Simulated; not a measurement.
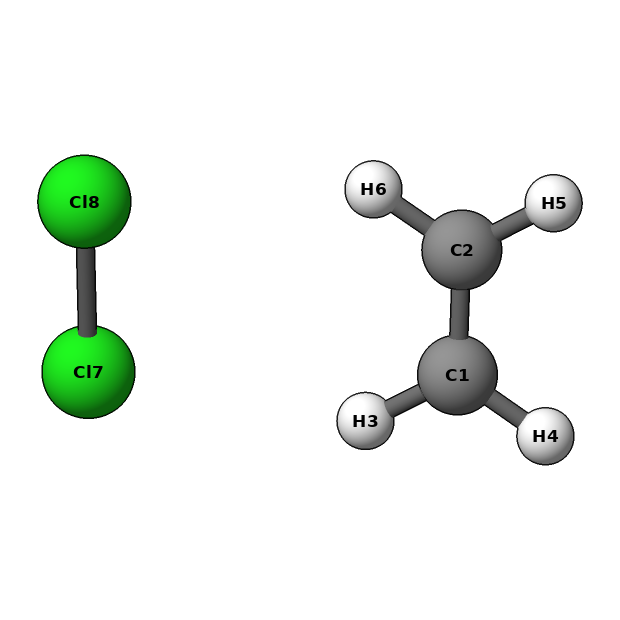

The questions are on Mulliken charges. Computed geometry: PBE-D4/def2-SVP optimisation. No frequency run is at hand to confirm it as a minimum. Level of theory: RKS PBE-D4/def2-SVP.

List the Mulliken charges.

| atom | value (e) |
| --- | --- |
| C1 | −0.08 |
| C2 | −0.08 |
| H3 | 0.03 |
| H4 | 0.04 |
| H5 | 0.04 |
| H6 | 0.03 |
| Cl7 | 0.02 |
| Cl8 | 0.02 |

Mulliken values depend strongly on the basis set and can even reverse the polarity of a bond.

Cost: the run behind this (8 atoms in its input) took 7.5 s on 4 threads of AMD EPYC 9R45. The host was shared, so the time is rough. The program was a development build.
